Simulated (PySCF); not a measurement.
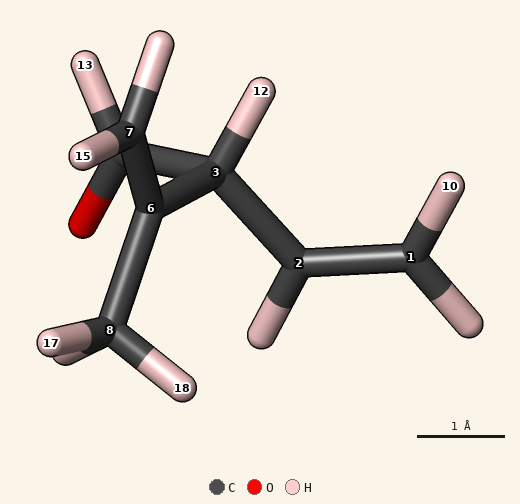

Figure 1. The input geometry (stick view, seen at a tilt; atoms are numbered from 1 in the order of the input).

# Spin–spin coupling calculation, with input and output: C7H10O

- system: C7H10O
- method: B3LYP/6-31G* H:pcJ-1 indirect spin-spin coupling, non-relativistic, gas phase (PySCF 2.14.0)

The geometry comes from this level: GFN2-xTB.

## Input file
```
{"job": {"xc": "B3LYP", "basis": {"default": "6-31G*", "H": "pcJ-1"}, "nuclei": ["H", "F", "P", "Si", "B"], "kind": "j"}, "charge": 0, "multiplicity": 1}
C      2.473021    -0.303792    -0.718445
C      1.373688     0.412622    -0.586199
C      0.439242     0.287472     0.578774
C     -0.114058     1.626630     1.009324
O     -0.314075     2.560838     0.286434
C     -0.816368    -0.503780     0.229562
C     -1.329981    -1.370960     1.087461
C     -1.426421    -0.206039    -1.101787
H      3.127946    -0.187443    -1.564640
H      2.764584    -1.041533     0.011814
H      1.095953     1.153697    -1.322017
H      0.936834    -0.193932     1.424343
H     -0.395044     1.658665     2.080018
H     -0.879671    -1.572027     2.044750
H     -2.220849    -1.929354     0.855061
H     -1.534727     0.869612    -1.235401
H     -2.402989    -0.674724    -1.190239
H     -0.785843    -0.579634    -1.900470
```

The first line tells a small driver script what to run in PySCF; the rest is the geometry in Å.

Machine: 1 CPU thread, shared host.

Run as:
```bash
OMP_NUM_THREADS=1 python <driver script> task.json out
```

## Log
```
coarse grid: 14888 points
cycle   1  E = -347.8314760162  dE =  1.062e+00  |g| = 8.758e-01  |ddm| = 3.734e+00
cycle   2  E = -347.3296261053  dE =  5.018e-01  |g| = 1.799e+00  |ddm| = 2.352e+00
cycle   3  E = -347.9856734455  dE = -6.560e-01  |g| = 2.415e-01  |ddm| = 1.812e+00
cycle   4  E = -347.9997662704  dE = -1.409e-02  |g| = 6.388e-02  |ddm| = 2.960e-01
cycle   5  E = -348.0006840721  dE = -9.178e-04  |g| = 1.931e-02  |ddm| = 7.428e-02
cycle   6  E = -348.0007606430  dE = -7.657e-05  |g| = 8.257e-03  |ddm| = 2.214e-02
cycle   7  E = -348.0007766390  dE = -1.600e-05  |g| = 2.437e-03  |ddm| = 7.807e-03
cycle   8  E = -348.0007780754  dE = -1.436e-06  |g| = 5.879e-04  |ddm| = 2.957e-03
final grid: 143384 points
cycle   9  E = -347.9374426075  dE = -5.325e-05  |g| = 7.462e-03  |ddm| = 3.256e-02
cycle  10  E = -347.9374322080  dE =  1.040e-05  |g| = 1.015e-02  |ddm| = 1.575e-02
cycle  11  E = -347.9374556769  dE = -2.347e-05  |g| = 3.082e-03  |ddm| = 1.046e-02
cycle  12  E = -347.9374575963  dE = -1.919e-06  |g| = 1.847e-04  |ddm| = 2.415e-03
cycle  13  E = -347.9374576021  dE = -5.819e-09  |g| = 1.047e-04  |ddm| = 2.930e-04
cycle  14  E = -347.9374576049  dE = -2.755e-09  |g| = 2.453e-05  |ddm| = 1.203e-04
cycle  15  E = -347.9374576050  dE = -1.210e-10  |g| = 1.123e-05  |ddm| = 2.799e-05
```

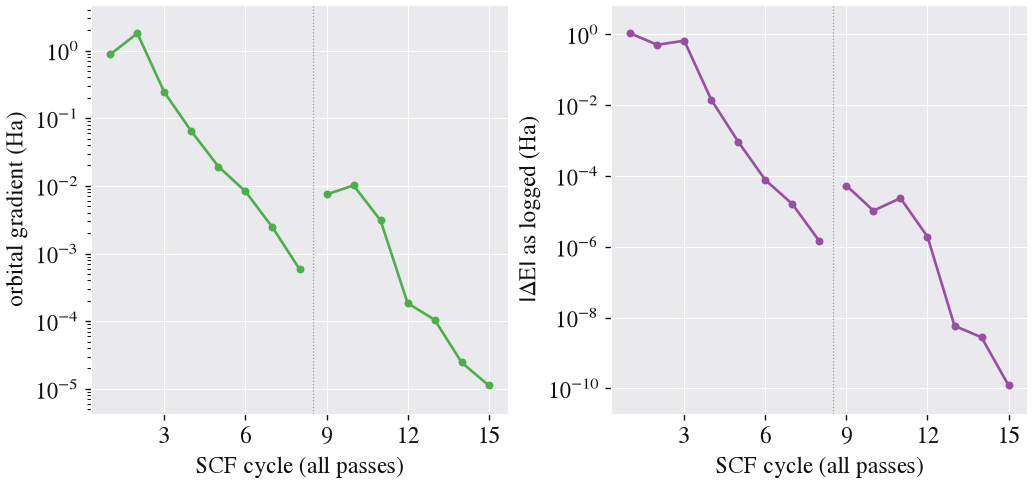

Figure 2. Convergence of the self-consistent field: orbital gradient and size of the energy change against the SCF cycle. The dotted line marks the change from a coarse to the final integration grid. The first 8 cycles use a coarse grid, the final grid takes over at cycle 9, and the field converges after 15 cycles in all.

```
converged SCF energy = -347.9374576050

Indirect spin-spin couplings (Hz)
  i      j    bonds     total        FC       PSO       DSO        SD
  8 H    9 H    2     -0.220     0.480     2.784    -3.484         -
  8 H   10 H    3     11.689    12.155     0.053    -0.518         -
  8 H   11 H    4     -1.201    -0.600     0.926    -1.527         -
  8 H   13 H    6     -0.447    -0.152     0.563    -0.858         -
  8 H   14 H    6     -0.570    -0.259     0.610    -0.921         -
  8 H   15 H    6     -0.249    -0.048     0.427    -0.628         -
  8 H   16 H    6     -0.310    -0.020     0.644    -0.934         -
  8 H   17 H    6     -0.211    -0.207    -0.089     0.086         -
  9 H   10 H    3     16.949    18.502     1.601    -3.155         -
  9 H   11 H    4     -0.221    -0.726    -1.230     1.736         -
  9 H   12 H    5     -0.151     0.031     0.517    -0.699         -
  9 H   14 H    6     -0.416    -0.205     0.396    -0.607         -
  9 H   15 H    6     -0.301     0.024     0.691    -1.016         -
  9 H   16 H    6     -0.252     0.037     0.633    -0.922         -
  9 H   17 H    6     -0.253    -0.133     0.146    -0.267         -
 10 H   11 H    3      9.426    10.257     1.709    -2.540         -
 10 H   12 H    4     -0.869    -0.287     1.133    -1.715         -
 10 H   13 H    5     -0.238     0.164     0.878    -1.281         -
 10 H   14 H    5     -0.165     0.199     0.795    -1.159         -
 10 H   15 H    5      0.744     0.134    -1.246     1.855         -
 10 H   16 H    5      0.217     0.467     0.744    -0.994         -
 10 H   17 H    5      0.965     0.423    -1.004     1.546         -
 11 H   12 H    3      2.848     2.515    -0.250     0.583         -
 11 H   13 H    4     -0.200    -0.820    -1.402     2.023         -
 11 H   14 H    4     -0.513     0.058     0.934    -1.504         -
 11 H   15 H    4     -1.016    -0.507     1.176    -1.685         -
 11 H   17 H    4     -1.132    -0.739     0.912    -1.304         -
 12 H   13 H    5      0.196    -0.040    -0.452     0.688         -
 12 H   14 H    5     -0.330    -0.073     0.511    -0.769         -
 12 H   15 H    5     -0.418    -0.163     0.445    -0.700         -
 12 H   16 H    5     -0.293     0.000     0.682    -0.976         -
 12 H   17 H    5     -0.313     0.118     1.051    -1.482         -
 13 H   14 H    2     -0.550     0.090     2.701    -3.341         -
 13 H   15 H    4     -1.769    -1.168     1.110    -1.711         -
 13 H   16 H    4     -0.300     0.357     1.005    -1.662         -
 13 H   17 H    4     -3.501    -2.906     1.062    -1.657         -
 14 H   15 H    4     -2.330    -1.884     0.816    -1.262         -
 14 H   17 H    4     -3.434    -3.092     0.582    -0.923         -
 15 H   16 H    2    -13.680   -13.250     1.943    -2.373         -
 15 H   17 H    2    -18.906   -18.633     1.862    -2.135         -
 16 H   17 H    2    -14.643   -14.212     2.017    -2.448         -
```

## Results in brief

```json
{"quantity": "outcome", "value": "converged"}
{"quantity": "total energy", "value": "−347.937458 hartree"}
{"quantity": "HOMO", "value": "−6.65 eV"}
{"quantity": "LUMO", "value": "−0.91 eV"}
{"quantity": "dipole moment", "value": "2.07 D"}
{"quantity": "wall time", "value": "28 s"}
{"quantity": "peak memory", "value": "1 GiB"}
```

Hardware used: one thread of AMD EPYC 7B13. The machine was shared with other jobs.
